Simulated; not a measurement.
System: a free Lv atom, configuration [Rn] 5f14 6d10 7s2 7p4. Theory: scalar-relativistic Kohn-Sham, PBE, spin-unpolarised, spherical densities, finite nucleus (computed with the in-house radial solver).

Wanted: the radial probability densities P² of 6s and 6p.

6s: outer maximum at 0.800 bohr, ⟨r⟩ = 0.841 bohr, 5 nodes, eigenvalue −191.0 eV; 6p: outer maximum at 0.974 bohr, ⟨r⟩ = 1.05 bohr, 4 nodes, eigenvalue −94.4 eV.

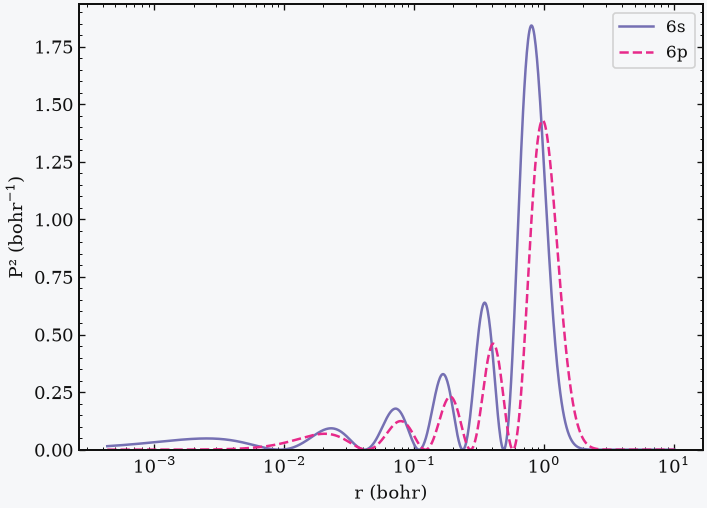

The run behind this took 0.27 s (wall time) on one thread of Arm Neoverse N1. The host was shared, so the time is rough.
